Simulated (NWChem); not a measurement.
# Energy and gradient calculation of CF3 (charge +1)

- system: CF3, charge +1
- method: M06/pc-1, RKS (NWChem 7.3.0)

A bond length was changed on purpose from its optimised value.

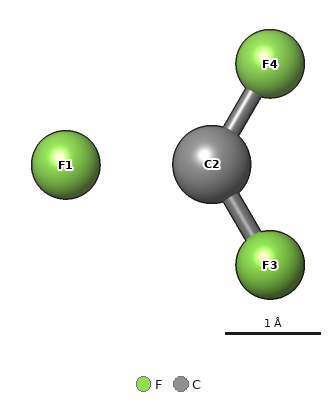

Fig. 1: The input geometry (ball-and-stick view, seen on its broad side; atoms are numbered from 1 in the order of the input). Sticks are drawn by distance; a stretched bond gets none, so the picture shows separate pieces.

Key numbers

| quantity | value |
| --- | --- |
| outcome | converged |
| total energy | −336.977518 hartree |
| basis functions | 56 |
| largest force | 7.985 eV/Å |
| SCF solution under orbital rotations | stable |
| hardware | 1 thread of Intel Xeon (Granite Rapids), 160 GiB of memory available, shared host |
| wall time | 4.5 s |
| peak memory | 0.11 GiB |

Input file
```
start mymol
memory total 2200 mb
charge 1

geometry units angstroms noautosym nocenter noautoz
load format xyz mymol.xyz
end

basis spherical bse
* library pc-1
end

dft
xc m06
grid fine
mulliken
noprint "final vectors analysis"
end

task dft gradient
```

File mymol.xyz
```
4

F      0.873250    -0.143250     1.256750
C      0.000000     0.000000     0.000000
F     -0.609500    -0.973400    -0.439400
F     -0.089000     1.088000    -0.566000
```

Command:
```bash
nwchem mymol.nw > mymol.out
```

What the program printed
```
Northwest Computational Chemistry Package (NWChem) 7.3.0
             --------------------------------------------------------

           Job information
           ---------------

    nwchem branch   = 7.3.0
    use scalapack   = T
    input           = mymol.nw
    prefix          = mymol.
    data base       = ./mymol.db
    status          = startup
    nproc           =        1

           Memory information
           ------------------

    heap     =     72089596 doubles =      550.0 Mbytes
    stack    =     72089601 doubles =      550.0 Mbytes
    global   =    144179200 doubles =     1100.0 Mbytes (distinct from heap & stack)
    total    =    288358397 doubles =     2200.0 Mbytes
    verify   = yes
    hardfail = no

           Directory information
           ---------------------

  0 permanent = .
  0 scratch   = .

                                NWChem Input Module
                                -------------------

 Scaling coordinates for geometry "geometry" by  1.889725989
 (inverse scale =  0.529177249)

                             Geometry "geometry" -> ""
                             -------------------------

 Output coordinates in angstroms (scale by  1.889725989 to convert to a.u.)

  No.       Tag          Charge          X              Y              Z
 ---- ---------------- ---------- -------------- -------------- --------------
    1 F                    9.0000     0.87325000    -0.14325000     1.25675000
    2 C                    6.0000     0.00000000     0.00000000     0.00000000
    3 F                    9.0000    -0.60950000    -0.97340000    -0.43940000
    4 F                    9.0000    -0.08900000     1.08800000    -0.56600000

      Atomic Mass
      -----------

      F                 18.998400
      C                 12.000000

 Effective nuclear repulsion energy (a.u.)     120.8992564835

            Nuclear Dipole moment (a.u.)
            ----------------------------
        X                 Y               Z
 ---------------- ---------------- ----------------
     2.9720665485    -0.4872658462     4.2748436451

            XYZ format geometry
            -------------------
     4
 geometry
 F                     0.87325000    -0.14325000     1.25675000
 C                     0.00000000     0.00000000     0.00000000
 F                    -0.60950000    -0.97340000    -0.43940000
 F                    -0.08900000     1.08800000    -0.56600000

 ==============================================================================
                                internuclear distances
 ------------------------------------------------------------------------------
       center one      |      center two      | atomic units |  angstroms
 ------------------------------------------------------------------------------
    3 F                |   2 C                |     2.32373  |     1.22966
    4 F                |   2 C                |     2.32369  |     1.22964
 ------------------------------------------------------------------------------
                         number of included internuclear distances:          2
 ==============================================================================

 ==============================================================================
                                 internuclear angles
 ------------------------------------------------------------------------------
        center 1       |       center 2       |       center 3       |  degrees
 ------------------------------------------------------------------------------
    3 F                |   2 C                |   4 F                |   120.00
 ------------------------------------------------------------------------------
                            number of included internuclear angles:          1
 ==============================================================================

 Summary of "ao basis" -> "" (spherical)
 ------------------------------------------------------------------------------
       Tag                 Description            Shells   Functions and Types
 ---------------- ------------------------------  ------  ---------------------
 *                            pc-1                    on all atoms

                                 NWChem DFT Module
                                 -----------------

                      Basis "ao basis" -> "ao basis" (spherical)
                      -----
  [basis functions not shown]

 Summary of "ao basis" -> "ao basis" (spherical)
 ------------------------------------------------------------------------------
       Tag                 Description            Shells   Functions and Types
 ---------------- ------------------------------  ------  ---------------------
 F                            pc-1                   6       14   3s2p1d
 C                            pc-1                   6       14   3s2p1d

 Summary of "ao basis" -> "ao basis" (spherical)
 ------------------------------------------------------------------------------
       Tag                 Description            Shells   Functions and Types
 ---------------- ------------------------------  ------  ---------------------
 F                            pc-1                   6       14   3s2p1d
 C                            pc-1                   6       14   3s2p1d

  Caching 1-el integrals

            General Information
            -------------------
          SCF calculation type: DFT
          Wavefunction type:  closed shell.
          No. of atoms     :     4
          No. of electrons :    32
           Alpha electrons :    16
            Beta electrons :    16
          Charge           :     1
          Spin multiplicity:     1
          Use of symmetry is: off; symmetry adaption is: off
          Maximum number of iterations:  50
          AO basis - number of functions:    56
                     number of shells:    24
          Convergence on energy requested:  1.00D-06
          Convergence on density requested:  1.00D-05
          Convergence on gradient requested:  5.00D-04

              XC Information
              --------------
                          M06 Method XC Functional
                     Hartree-Fock (Exact) Exchange  0.270
                           M06 Exchange Functional  1.000
                         M06 Correlation Potential  1.000

             Grid Information
             ----------------
          Grid used for XC integration:  fine
          Radial quadrature: Mura-Knowles
          Angular quadrature: Lebedev.
          Tag              B.-S. Rad. Rad. Pts. Rad. Cut. Ang. Pts.
          ---              ---------- --------- --------- ---------
          F                   0.50       70           7.0       590
          C                   0.70       70           6.0       590
          Grid pruning is: on
          Number of quadrature shells:   280
          Spatial weights used:  Erf1

          Convergence Information
          -----------------------
          Convergence aids based upon iterative change in
          total energy or number of iterations.
          Levelshifting, if invoked, occurs when the
          HOMO/LUMO gap drops below (HL_TOL):  1.00D-02
          DIIS, if invoked, will attempt to extrapolate
          using up to (NFOCK): 10 stored Fock matrices.

                    Damping( 0%)  Levelshifting(0.5)       DIIS
                  --------------- ------------------- ---------------
          dE  on:    start            ASAP                start
          dE off:    2 iters         50 iters            50 iters

      Screening Tolerance Information
      -------------------------------
          Density screening/tol_rho:  1.00D-10
          AO Gaussian exp screening on grid/accAOfunc:  14
          CD Gaussian exp screening on grid/accCDfunc:  20
          XC Gaussian exp screening on grid/accXCfunc:  20
          Schwarz screening/accCoul:  1.00D-08

      Superposition of Atomic Density Guess
      -------------------------------------

 Sum of atomic energies:        -335.69843361

 Renormalizing density from      33.00 to     32

      Non-variational initial energy
      ------------------------------

 Total energy =    -330.156875
 1-e energy   =    -686.653197
 2-e energy   =     235.597066
 HOMO         =      -1.021082
 LUMO         =      -0.396051

   Time after variat. SCF:      0.1

     ---------------------------------------------
      Total Density - Mulliken Population Analysis
     ---------------------------------------------

    Atom       Charge   Shell Charges
 -----------   ------   -------------------------------------------------------
    1 F    9     9.56   2.00  0.91  1.07  3.73  1.86  0.00
    2 C    6     3.96   2.00  0.57  0.17  0.99  0.08  0.14
    3 F    9     9.24   2.00  0.89  1.01  3.67  1.66  0.01
    4 F    9     9.24   2.00  0.89  1.01  3.67  1.66  0.01
   Time prior to 1st pass:      0.1

 Grid_pts file          = ./mymol.gridpts.0
 Record size in doubles =  12289        No. of grid_pts per rec  =   3070
 Max. records in memory =     61        Max. recs in file   = *********

           Memory utilization after 1st SCF pass:
           Heap Space remaining (MW):       37.78            37783260
          Stack Space remaining (MW):       72.09            72089156

   convergence    iter        energy       DeltaE   RMS-Dens  Diis-err    time
 ---------------- ----- ----------------- --------- --------- ---------  ------
 d= 0,ls=0.0,diis     1   -336.6606511677 -4.58D+02  4.24D-02  3.37D+00     0.4
 d= 0,ls=0.0,diis     2   -335.2203169646  1.44D+00  3.40D-02  1.92D+01     0.7
 d= 0,ls=0.0,diis     3   -336.9074057677 -1.69D+00  8.20D-03  8.16D-01     1.1
 d= 0,ls=0.0,diis     4   -336.9715065774 -6.41D-02  1.75D-03  7.71D-02     1.4
 d= 0,ls=0.0,diis     5   -336.9775415623 -6.03D-03  3.37D-04  8.72D-04     1.7
  Resetting Diis
 d= 0,ls=0.0,diis     6   -336.9775122667  2.93D-05  8.85D-05  4.22D-05     2.0
 d= 0,ls=0.0,diis     7   -336.9775176369 -5.37D-06  3.01D-05  2.55D-06     2.3
 d= 0,ls=0.0,diis     8   -336.9775175113  1.26D-07  1.98D-05  5.22D-06     2.6
 d= 0,ls=0.0,diis     9   -336.9775179304 -4.19D-07  4.77D-06  3.14D-07     2.9

         Total DFT energy =     -336.977517930419
      One electron energy =     -696.461021599040
           Coulomb energy =      274.704073832330
    Exchange-Corr. energy =      -36.119826647182
 Nuclear repulsion energy =      120.899256483473

 Numeric. integr. density =       32.000000128814

     Total iterative time =      2.8s

     ---------------------------------------------
      Total Density - Mulliken Population Analysis
     ---------------------------------------------

    Atom       Charge   Shell Charges
 -----------   ------   -------------------------------------------------------
    1 F    9     9.16   2.00  0.87  1.11  3.31  1.86  0.01
    2 C    6     4.88   2.00  0.70  0.13  1.74  0.13  0.19
    3 F    9     8.98   2.00  0.87  1.05  3.40  1.64  0.02
    4 F    9     8.98   2.00  0.87  1.05  3.40  1.64  0.02

     -------------------------------------------
      Total Density - Lowdin Population Analysis
     -------------------------------------------

    Atom       Charge   Shell Charges
 -----------   ------   -------------------------------------------------------
    1 F    9     9.02   2.00  0.91  0.93  3.18  1.99  0.01
    2 C    6     5.44   1.98  0.52  0.33  1.56  0.68  0.37
    3 F    9     8.77   2.00  0.87  0.82  3.26  1.79  0.03
    4 F    9     8.77   2.00  0.87  0.82  3.26  1.79  0.03

 center of mass
 --------------
 x =   0.09093146 y =  -0.01490808 z =   0.13079040

 moments of inertia (a.u.)
 ------------------
         286.778652349065         -25.288419178077         -95.223197640779
         -25.288419178077         217.714431446331          24.840762846107
         -95.223197640779          24.840762846107         222.876953548256

     Multipole analysis of the density
     ---------------------------------

     L   x y z        total         alpha         beta         nuclear
     -   - - -        -----         -----         ----         -------
     0   0 0 0      1.000000    -16.000000    -16.000000     33.000000

     1   1 0 0     -0.207924     -1.589995     -1.589995      2.972067
     1   0 1 0      0.034130      0.260698      0.260698     -0.487266
     1   0 0 1     -0.299253     -2.287048     -2.287048      4.274844

     2   2 0 0    -12.506989    -24.604821    -24.604821     36.702654
     2   1 1 0      0.104843     -5.915292     -5.915292     11.935426
     2   1 0 1     -0.091208    -22.794725    -22.794725     45.498242
     2   0 2 0    -12.096618    -40.626834    -40.626834     69.157050
     2   0 1 1     -0.009122      5.911138      5.911138    -11.831398
     2   0 0 2    -12.593119    -39.928201    -39.928201     67.263283

            General Information
            -------------------
          SCF calculation type: DFT
          Wavefunction type:  closed shell.
          No. of atoms     :     4
          No. of electrons :    32
           Alpha electrons :    16
            Beta electrons :    16
          Charge           :     1
          Spin multiplicity:     1
          Use of symmetry is: off; symmetry adaption is: off
          Maximum number of iterations:  50
          AO basis - number of functions:    56
                     number of shells:    24
          Convergence on energy requested:  1.00D-06
          Convergence on density requested:  1.00D-05
          Convergence on gradient requested:  5.00D-04

              XC Information
              --------------
                          M06 Method XC Functional
                     Hartree-Fock (Exact) Exchange  0.270
                           M06 Exchange Functional  1.000
                         M06 Correlation Potential  1.000

             Grid Information
             ----------------
          Grid used for XC integration:  fine
          Radial quadrature: Mura-Knowles
          Angular quadrature: Lebedev.
          Tag              B.-S. Rad. Rad. Pts. Rad. Cut. Ang. Pts.
          ---              ---------- --------- --------- ---------
          F                   0.50       70           7.0       590
          C                   0.70       70           6.0       590
          Grid pruning is: on
          Number of quadrature shells:   280
          Spatial weights used:  Erf1

          Convergence Information
          -----------------------
          Convergence aids based upon iterative change in
          total energy or number of iterations.
          Levelshifting, if invoked, occurs when the
          HOMO/LUMO gap drops below (HL_TOL):  1.00D-02
          DIIS, if invoked, will attempt to extrapolate
          using up to (NFOCK): 10 stored Fock matrices.

                    Damping( 0%)  Levelshifting(0.5)       DIIS
                  --------------- ------------------- ---------------
          dE  on:    start            ASAP                start
          dE off:    2 iters         50 iters            50 iters

      Screening Tolerance Information
      -------------------------------
          Density screening/tol_rho:  1.00D-10
          AO Gaussian exp screening on grid/accAOfunc:  14
          CD Gaussian exp screening on grid/accCDfunc:  20
          XC Gaussian exp screening on grid/accXCfunc:  20
          Schwarz screening/accCoul:  1.00D-08

                            NWChem DFT Gradient Module
                            --------------------------

  charge          =   1.00
  wavefunction    = closed shell

                         DFT ENERGY GRADIENTS

    atom               coordinates                        gradient
                 x          y          z           x          y          z
   1 F       1.650203  -0.270703   2.374913    0.088220  -0.014468   0.126958
   2 C       0.000000   0.000000   0.000000   -0.059039   0.009700  -0.084954
   3 F      -1.151788  -1.839459  -0.830346   -0.018535  -0.013217  -0.020050
   4 F      -0.168186   2.056022  -1.069585   -0.010646   0.017984  -0.021953

                 ----------------------------------------
                 |  Time  |  1-e(secs)   |  2-e(secs)   |
                 ----------------------------------------
                 |  CPU   |       0.00   |       0.37   |
                 ----------------------------------------
                 |  WALL  |       0.00   |       0.37   |
                 ----------------------------------------

 Task  times  cpu:        3.7s     wall:        3.7s
 Total times  cpu:        3.7s     wall:        3.7s
```

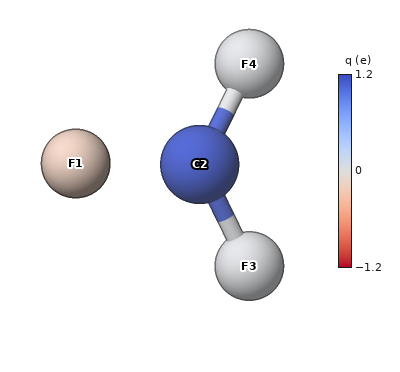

Fig. 2: Mulliken charges, as the colour of each atom (ball-and-stick view, seen at a tilt; atoms are numbered from 1 in the order of the input). By element: F −0.16 to +0.02 and C +1.12 e.
